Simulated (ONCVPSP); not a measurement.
# Pseudopotential generation for Sb: ONCV, LDA (Perdew-Wang 92)

Aim: build the potential from the settings below, then test how well it stands in for the atom: other configurations, scattering, ghost states and the plane-wave cutoff that it needs.

Program: ONCVPSP 4.0.1.1 (patched build). Reference atom: LDA (Perdew-Wang 92), scalar-relativistic, spherical and spin-unpolarised. All values are calculated.

## (1) The atom and the settings

The settings as typed:

```
element                 : antimony (Sb, Z = 51)
type                    : optimised norm-conserving Vanderbilt (ONCV)
frozen core             : [Kr]
valence charge          : 15
reference configuration : 4d10 5s1.75 5p3.25
partial waves           : 5s: rc 1.90 bohr, ncon 4, nbas 9, qcut 3.3 1/bohr, 2 projectors, debl 1.2 Ha; 5p: rc 2.25 bohr, ncon 4, nbas 9, qcut 4.2 1/bohr, 1 projector; 4d: rc 1.05 bohr, ncon 4, nbas 7, qcut 9.9 1/bohr, 2 projectors, debl 1.3 Ha; f scattering state at 0.33 Ha: rc 2.25 bohr, ncon 5, nbas 8, qcut 4.8 1/bohr, 1 projector
local potential         : polynomial inside 0.90 bohr (lpopt 3, dvloc0 0 Ha)
core correction         : Teter function, fcfact 1.75, rcfact 1.4
```

## (2) Generating the potential

Sb.dat

```
# ATOM AND REFERENCE CONFIGURATION
# atsym  z   nc   nv     iexc    psfile
  Sb 51.00    8    3  -001012      upf
#
#   n    l    f
    1    0    2.00
    2    0    2.00
    2    1    6.00
    3    0    2.00
    3    1    6.00
    3    2   10.00
    4    0    2.00
    4    1    6.00
    4    2   10.00
    5    0    1.75
    5    1    3.25
#
# PSEUDOPOTENTIAL AND OPTIMIZATION
# lmax
    3
#
#   l,   rc,      ep,       ncon, nbas, qcut
    0    1.90    0.00    4    9    3.30
    1    2.25    0.00    4    9    4.20
    2    1.05    0.00    4    7    9.90
    3    2.25    0.33    5    8    4.80
#
# LOCAL POTENTIAL
# lloc, lpopt,  rc(5),   dvloc0
    4    3    0.90    0.00
#
# VANDERBILT-KLEINMAN-BYLANDER PROJECTORs
# l, nproj, debl
    0    2    1.20
    1    1    2.30
    2    2    1.30
    3    1    1.90
#
# MODEL CORE CHARGE
# icmod, fcfact, rcfact
    3    1.75    1.40
#
# LOG DERIVATIVE ANALYSIS
# epsh1, epsh2, depsh
   -3.00    5.00    0.02
#
# OUTPUT GRID
# rlmax, drl
    6.00    0.01
#
# TEST CONFIGURATIONS
# ncnf
    4
# nvcnf
#   n    l    f
    3
    4    2   10.00
    5    0    2.00
    5    1    3.00
#
    3
    4    2   10.00
    5    0    2.00
    5    1    2.00
#
    3
    4    2   10.00
    5    0    2.00
    5    1    1.00
#
    3
    4    2   10.00
    5    0    0.00
    5    1    5.00
#
```

The run is started by

```
$ oncvpsp.x < Sb.dat > Sb.out
```

What the program wrote to Sb.out (without the consistency checks and plot data):

```text
ONCVPSP  (Optimized Norm-Conservinng Vanderbilt PSeudopotential)
scalar-relativistic version 4.0.1.1, modified

#   n    l    f        energy (Ha)
    1    0    2.00    -1.1124456E+03
    2    0    2.00    -1.6932727E+02
    2    1    6.00    -1.5210452E+02
    3    0    2.00    -3.3188687E+01
    3    1    6.00    -2.7574053E+01
    3    2   10.00    -1.8980700E+01
    4    0    2.00    -5.4707136E+00
    4    1    6.00    -3.7474778E+00
    4    2   10.00    -1.2462544E+00
    5    0    1.75    -4.8849584E-01
    5    1    3.25    -1.8885628E-01

Reference configufation results
  iterations    24
  all-electron total energy (Ha)   -6.47589299D+03

Begin loop to  construct optimized pseudo wave functions
and semi-local pseudopoentials for all angular momenta

   Wellstate for l =  0  n =  6
     eigenvalue =   0.7115
     asymptotic potential =   1.2115
     half-point radius =  3.6742

Calculating optimized projector #   1

 for l=   0

    Fraction of norm inside rc  0.382373
    Optimizing pswf for qcut=   3.29 a_B^-1,  ecut=   5.41 Ha
    Residual kinetic energy error=  4.15D-03 Ha

    Energy error per electron        Cutoff
         Ha          eV             Ha
         0.01000     0.27211        4.59
         0.00100     0.02721       12.12
         0.00010     0.00272       56.79
         0.00001     0.00027       67.40

Calculating optimized projector #   2

 for l=   0

    Fraction of norm inside rc  0.181826
    Optimizing pswf for qcut=   3.29 a_B^-1,  ecut=   5.41 Ha
    Residual kinetic energy error=  7.71D-03 Ha

    Energy error per electron        Cutoff
         Ha          eV             Ha
         0.01000     0.27211        5.24
         0.00100     0.02721       14.70
         0.00010     0.00272       75.98
         0.00001     0.00027       89.20

Calculating optimized projector #   1

 for l=   1

    Fraction of norm inside rc  0.317372
    Optimizing pswf for qcut=   4.19 a_B^-1,  ecut=   8.79 Ha
    Residual kinetic energy error=  6.01D-05 Ha

    Energy error per electron        Cutoff
         Ha          eV             Ha
         0.01000     0.27211        1.96
         0.00100     0.02721        6.34
         0.00010     0.00272        8.56
         0.00001     0.00027       27.13

   Wellstate for l =  2  n =  5
     eigenvalue =   0.0537
     asymptotic potential =   0.5537
     half-point radius = 20.7502

Calculating optimized projector #   1

 for l=   2

    Fraction of norm inside rc  0.584593
    Optimizing pswf for qcut=   9.92 a_B^-1,  ecut=  49.16 Ha
    Residual kinetic energy error=  6.38D-04 Ha

    Energy error per electron        Cutoff
         Ha          eV             Ha
         0.01000     0.27211       37.98
         0.00100     0.02721       47.22
         0.00010     0.00272      107.84
         0.00001     0.00027      152.76

Calculating optimized projector #   2

 for l=   2

    Fraction of norm inside rc  0.005268
    Optimizing pswf for qcut=   9.92 a_B^-1,  ecut=  49.16 Ha
    Residual kinetic energy error=  1.07D-05 Ha

    Energy error per electron        Cutoff
         Ha          eV             Ha
         0.01000     0.27211       16.22
         0.00100     0.02721       29.24
         0.00010     0.00272       40.27
         0.00001     0.00027       49.35

   Wellstate for l =  3  n =  4
     eigenvalue =   0.3300
     asymptotic potential =   0.8300
     half-point radius =  7.7420

Calculating optimized projector #   1

 for l=   3

    Fraction of norm inside rc  0.036425
    Optimizing pswf for qcut=   4.81 a_B^-1,  ecut=  11.55 Ha
    Residual kinetic energy error=  1.03D-03 Ha

    Energy error per electron        Cutoff
         Ha          eV             Ha
         0.01000     0.27211        5.98
         0.00100     0.02721       11.62
         0.00010     0.00272       39.49
         0.00001     0.00027       48.84

Construct Vanderbilt / Kleinmman-Bylander projectors

B matrix Hermiticity error, ll=   0
   1   2    9.7691E-05

  Orthonormal projector coefficients  1.1377E+01  1.4220E+00

B matrix Hermiticity error, ll=   2
   1   2    5.5264E-05

  Orthonormal projector coefficients  2.3324E+00  1.3031E+00

Model core correction analysis
  based on d2Exc/dn_idn_j

d2excae - all-electron derivatives

   -2.274017D-02   -6.834005D-03   -3.467175D-03
   -6.833731D-03   -2.251881D-02   -1.849801D-02
   -3.467086D-03   -1.849778D-02   -2.001817D-02

d2excps - pseudofunction derivatives with no core correction

   -3.794990D-02   -8.565815D-03   -4.066565D-03
   -8.565601D-03   -2.351407D-02   -1.912290D-02
   -4.066515D-03   -1.912273D-02   -2.036529D-02

rms 2nd derivative error    5.163390E-03

rmatch, rhocmatch    0.8617   15.8575

Teter function model core charge with specified parameters

d2excps - pseudofunction derivatives with core correction

   -3.118368D-02   -8.095118D-03   -3.902630D-03
   -8.094856D-03   -2.339151D-02   -1.907246D-02
   -3.902562D-03   -1.907230D-02   -2.034395D-02

rms 2nd derivative error    2.913204E-03

Pseudoatom total energy  -81.073703

Diagnostic tests using Vanderbilt-Kleinman-Bylander pseudopotentials
  1 or more projectors used as specified by nproj input data

   l    rcore       rmatch      e in        delta e   norm test  slope test

   0   1.9093633   1.9673357  -0.4884958  -0.0000024   1.0000464   1.0000833
   0   1.9093633   1.9673357   0.7115042   0.0000021   1.0001949   1.0001949

   1   2.2575222   2.3260655  -0.1888563  -0.0000002   1.0000010   1.0002162

   2   1.0560597   1.0881240  -1.2462544   0.0000142   1.0002029   1.0002612
   2   1.0560597   1.0881240   0.0537456   0.0000553   1.0004082   1.0004082

   3   2.2575222   2.3260655   0.3300000   0.0000066   1.0000029   1.0000029

 Testing for bound ghosts
   n   l    E NL Schr. Eq   E Basis Diag.   E Cutoff

       0                       -7.527301     95.20  WARNING - GHOST(-)
   1   0       -0.488498       -0.486203     95.20

       1                       -4.192014     59.04  WARNING - GHOST(-)
   2   1       -0.188856       -0.183930     59.04

   3   2       -1.246240       -1.242094    231.20

 Testing for highly-localized positive-energy ghosts
       l    <radius>/rc     E Basis Diag.   E Cutoff

       3        0.758262        4.266415     57.43  WARNING - GHOST(+)

Test configuration 0

   n   l     f        eae           eps        diff
   1   0  2.0000-1112.44557402
   2   0  2.0000 -169.32726979
   2   1  6.0000 -152.10452374
   3   0  2.0000  -33.18868683
   3   1  6.0000  -27.57405291
   3   2 10.0000  -18.98069956
   4   0  2.0000   -5.47071359
   4   1  6.0000   -3.74747775
   4   2 10.0000   -1.24625439   -1.24624021    1.42D-05
   5   0  1.7500   -0.48849584   -0.48849826   -2.42D-06
   5   1  3.2500   -0.18885628   -0.18885647   -1.98D-07

    Total energies and differences
      AE_ref= -6.47589299D+03  AE_tst= -6.47589299D+03  dif=  0.00D+00
      PS_ref= -8.10737035D+01  PS_tst= -8.10737035D+01  dif= -5.68D-14
      PSP excitation error=  5.68D-14

Test configuration 1

   n   l     f        eae           eps        diff
   1   0  2.0000-1112.43179890
   2   0  2.0000 -169.31370645
   2   1  6.0000 -152.09100137
   3   0  2.0000  -33.17495119
   3   1  6.0000  -27.56032824
   3   2 10.0000  -18.96699558
   4   0  2.0000   -5.45710855
   4   1  6.0000   -3.73395521
   4   2 10.0000   -1.23324501   -1.23303485    2.10D-04
   5   0  2.0000   -0.48087633   -0.48088249   -6.15D-06
   5   1  3.0000   -0.18347678   -0.18350121   -2.44D-05

    Total energies and differences
      AE_ref= -6.47589299D+03  AE_tst= -6.47596762D+03  dif= -7.46D-02
      PS_ref= -8.10737035D+01  PS_tst= -8.11483324D+01  dif= -7.46D-02
      PSP excitation error=  3.10D-06

Test configuration 2

   n   l     f        eae           eps        diff
   1   0  2.0000-1112.75006273
   2   0  2.0000 -169.63032080
   2   1  6.0000 -152.40782430
   3   0  2.0000  -33.49107199
   3   1  6.0000  -27.87646736
   3   2 10.0000  -19.28309471
   4   0  2.0000   -5.77227502
   4   1  6.0000   -4.04897430
   4   2 10.0000   -1.54711822   -1.54497626    2.14D-03
   5   0  2.0000   -0.77002184   -0.76979621    2.26D-04
   5   1  2.0000   -0.44936726   -0.44928969    7.76D-05

    Total energies and differences
      AE_ref= -6.47589299D+03  AE_tst= -6.47565470D+03  dif=  2.38D-01
      PS_ref= -8.10737035D+01  PS_tst= -8.08353640D+01  dif=  2.38D-01
      PSP excitation error= -5.47D-05

Test configuration 3

   n   l     f        eae           eps        diff
   1   0  2.0000-1113.12290491
   2   0  2.0000 -169.99993192
   2   1  6.0000 -152.77782664
   3   0  2.0000  -33.85961263
   3   1  6.0000  -28.24504062
   3   2 10.0000  -19.65160944
   4   0  2.0000   -6.13853190
   4   1  6.0000   -4.41485119
   4   2 10.0000   -1.91065275   -1.90542189    5.23D-03
   5   0  2.0000   -1.09574510   -1.09518147    5.64D-04
   5   1  1.0000   -0.74994719   -0.74975485    1.92D-04

    Total energies and differences
      AE_ref= -6.47589299D+03  AE_tst= -6.47505763D+03  dif=  8.35D-01
      PS_ref= -8.10737035D+01  PS_tst= -8.02382741D+01  dif=  8.35D-01
      PSP excitation error= -6.58D-05

Test configuration 4

   n   l     f        eae           eps        diff
   1   0  2.0000-1112.53679581
   2   0  2.0000 -169.41716664
   2   1  6.0000 -152.19408680
   3   0  2.0000  -33.27990385
   3   1  6.0000  -27.66518611
   3   2 10.0000  -19.07168949
   4   0  2.0000   -5.56099436
   4   1  6.0000   -3.83714749
   4   2 10.0000   -1.33229596   -1.33385299   -1.56D-03
   5   1  5.0000   -0.22369825   -0.22349464    2.04D-04

    Total energies and differences
      AE_ref= -6.47589299D+03  AE_tst= -6.47535569D+03  dif=  5.37D-01
      PS_ref= -8.10737035D+01  PS_tst= -8.05362576D+01  dif=  5.37D-01
      PSP excitation error= -1.50D-04
```

Run time: 5.6 s. Hardware: 1 thread of Neoverse-N1, shared host.

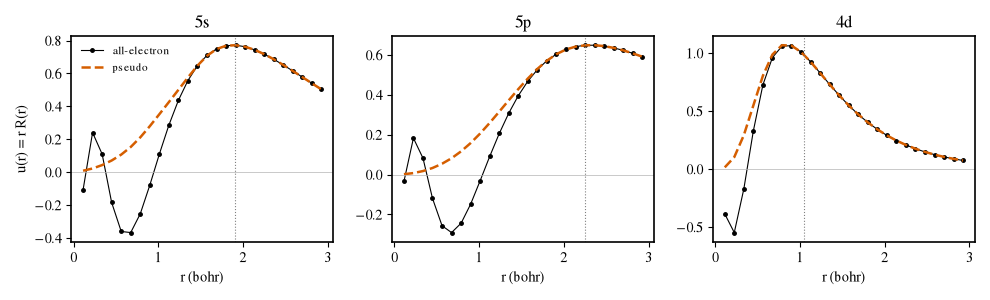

Bound waves of the atom and their pseudo partners (5s, 5p, 4d), with the matching radii dotted. The curves join 26 sampled radii, too few to resolve the innermost nodes.

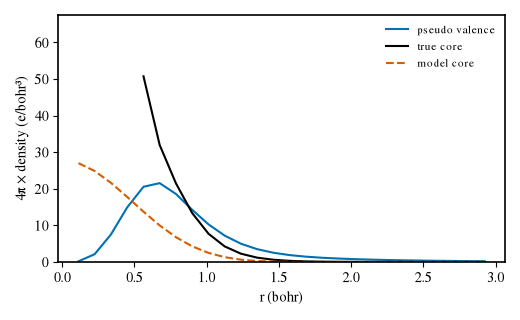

Valence density, true core and model core. The true core is left out near the nucleus, where the program caps it.

## (3) Transferability, from the output's test configurations

The tests as a table, with energies relative to 4d10 5s1.75 5p3.25.

```tsv
valence configuration	charge	ΔE all-electron (eV)	error AE − PS (meV)
4d10 5s2 5p3	0	-2.031	+0.1
4d10 5s2 5p2	+1	6.484	-1.5
4d10 5s2 5p1	+2	22.731	-1.8
4d10 5s0 5p5	0	14.621	-4.1
```

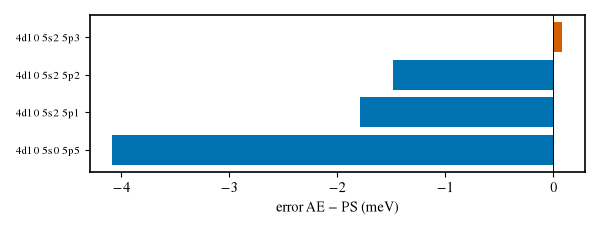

Error of the potential in each test configuration.

## (4) Scattering by logarithmic derivatives

Taken from the files of the generation run. The phase is arctan(r·R′/R) of the radial function R, unwrapped, with energies in Ha. A pole is an energy at which the radial function vanishes at the test radius. The pseudo phase is shifted by a multiple of π to meet the all-electron one at the reference energy. Levels narrower than the energy grid can be missing from the poles. The last column is the largest difference on the grid between −0.5 and +0.5 Ha.

```tsv
channel	radius (bohr)	reference (Ha)	poles AE	poles PS	window around the reference with phases within 0.05 rad (Ha)	largest difference near zero (rad)
s	1.93	-0.49	1.81	1.80	below 3.4	0.000
p	2.28	-0.19	1.37	1.24	below 1.8	0.004
d	1.07	-1.25	2.65	2.65	the whole range	0.000
f	2.28	0.33	1.46, 4.49	1.61, 4.30	below 1.4	0.001
```

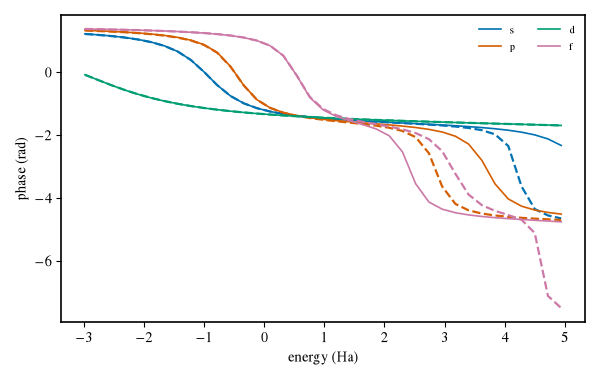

All-electron (solid) and pseudo (dashed) phases against energy.

## (5) Plane-wave cutoff and ghosts

From the same output: the cutoffs (Ha) at which the residual kinetic energy of the hardest occupied pseudo-wave falls to 1 and 0.1 mHa per electron are 47 Ha and 108 Ha.

The program's own ghost test: GHOST(-) flagged for s at -204.8 eV, p at -114.1 eV; GHOST(+) flagged for f at 116.1 eV.

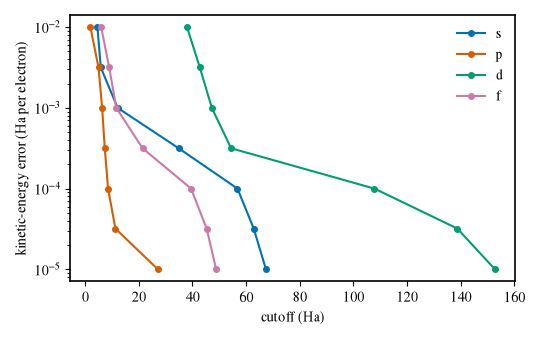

Convergence profile of the first projector's wave in each channel.

## (6) Summary of results

| quantity | value |
| --- | --- |
| cutoffs for 1 and 0.1 mHa per electron, occupied waves | 47 Ha and 108 Ha |
| bound ghosts | s at -204.83 eV, p at -114.07 eV |
| GHOST(+) flags | f at 116 eV |
| largest test error (AE − PS) | -4.1 meV, for 4d10 5s0 5p5 |
| largest phase difference near zero energy, channels read | 0.004 rad |
| rms error of d²Exc/dn², without and with the model core | 5.16 and 2.91 mHa |

A bound ghost (s, p) makes it unfit for use: electrons can fall into a state that the atom doesn't have. By total energies transferability is very good: the largest error is 4.1 meV on 14.6 eV, for 4d10 5s0 5p5. Atomic tests can pass in spite of a ghost, since they solve only for the levels asked. It counts as hard, with 47 Ha needed at the looser tolerance. At the looser tolerance the 4d wave is the slowest; 5s needs 12 Ha. Near zero energy the phases of the channels with partial waves agree within 0.004 rad. The program also flags highly localised states, GHOST(+) (f). These are tests on the free atom; a crystal test is still owed.
